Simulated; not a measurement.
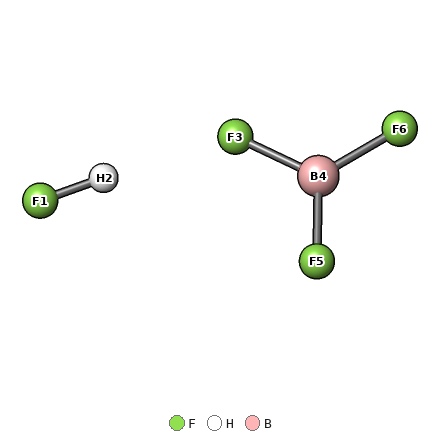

The system is the pair FH···BF₃; the picture shows the reference structure. The turn is about an axis along (−0.39, −0.92, −0.09) in the frame of the relaxed pair, normal to the line between the partners. The first coordinate is: distance F3···H2; the second: turn of F1, H2 about F3. The grid has 13 × 13 points. At 18 points there is no value (left out of the scan, as a rule where atoms come close). Points are written as (first, second). Energies: kcal/mol, counted from the two partners far apart, frozen as in the relaxed pair, each in its own basis (no counterpoise correction). Energies and slopes of some neighbouring points disagree (a jump in structure or state, or too coarse a mesh). Computed with RKS B3LYP-D4/def2-SVPD.

Its coordinates:

```yaml
atoms:
  - { symbol: F, position_ang: [-0.0040, 0.2653, -2.7009] }
  - { symbol: H, position_ang: [0.2245, 0.0814, -1.8210] }
  - { symbol: F, position_ang: [0.6164, -0.2655, 0.0105] }
  - { symbol: B, position_ang: [-0.0617, -0.0849, 1.1407] }
  - { symbol: F, position_ang: [-1.2648, 0.4357, 1.0920] }
  - { symbol: F, position_ang: [0.4895, -0.4321, 2.2786] }
```

Range: distance F3···H2 from 1.600 to 3.000 Å; turn of F1, H2 about F3 from −120 to 120°.

Question: What will the energy surface look like?

Answer: The lowest grid point is at (1.901 Å, 0°), −3.3 kcal/mol from the two partners far apart, frozen as in the relaxed pair, each in its own basis (no counterpoise correction). Some other grid points that lie below all their computed neighbours, which need not make them true minima: (1.901 Å, 100°) (0.07 kcal/mol higher). The highest grid point, (2.131 Å, −120°), lies 1015 kcal/mol above the lowest.

| turn of F1, H2 about F3 ↓, distance F3···H2 → | 1.600 | 1.643 | 1.714 | 1.801 | 1.901 | 2.011 | 2.131 | 2.258 | 2.394 | 2.536 | 2.685 | 2.839 | 3.000 |
| --- | --- | --- | --- | --- | --- | --- | --- | --- | --- | --- | --- | --- | --- |
| 120 | 0 | −1 | −2 | −2 | −2 | −3 | −2 | −2 | −2 | −2 | −2 | −1 | −1 |
| 100 | −2 | −2 | −3 | −3 | −3 | −3 | −3 | −3 | −2 | −2 | −2 | −1 | −1 |
| 80 | −2 | −2 | −3 | −3 | −3 | −3 | −3 | −3 | −2 | −2 | −2 | −1 | −1 |
| 60 | −1 | −2 | −2 | −3 | −3 | −3 | −3 | −3 | −2 | −2 | −2 | −1 | −1 |
| 40 | −1 | −2 | −2 | −3 | −3 | −3 | −3 | −3 | −2 | −2 | −2 | −1 | −1 |
| 20 | −2 | −2 | −3 | −3 | −3 | −3 | −3 | −3 | −2 | −2 | −2 | −1 | −1 |
| 0 | −2 | −2 | −3 | −3 | −3 | −3 | −3 | −3 | −2 | −2 | −2 | −1 | −1 |
| −20 | −1 | −2 | −2 | −3 | −3 | −3 | −3 | −3 | −2 | −2 | −2 | −1 | −1 |
| −40 | 4 | 3 | 2 | 1 | 0 | −1 | −1 | −1 | −2 | −2 | −1 | −1 | −1 |
| −60 | 67 | 61 | 53 | 43 | 34 | 25 | 18 | 12 | 7 | 4 | 1 | 0 | −1 |
| −80 | 865 | 840 | 803 | 760 | 657 | 523 | 393 | 282 | 193 | 125 | 76 | 43 | 22 |
| −100 | – | – | – | – | – | – | – | – | – | – | – | – | 208 |
| −120 | – | – | – | – | – | – | 1011 | 774 | 543 | 356 | 216 | 123 | 66 |

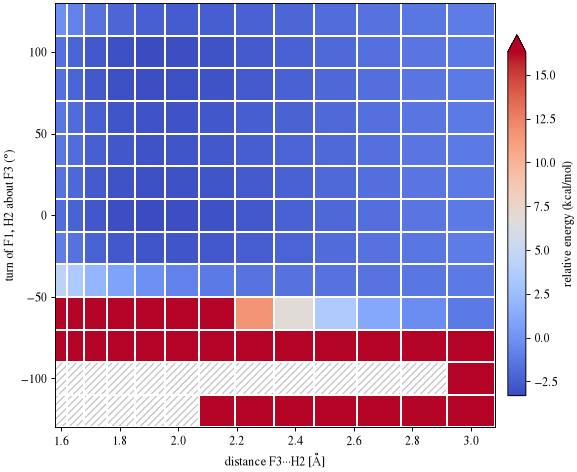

The picture shows one coloured cell a grid point, one colour for all values above the top of the scale, hatched blanks where no value was computed.

The whole map (151 points run) took 11 min on 1 thread of Arm Neoverse V1 (shared host).
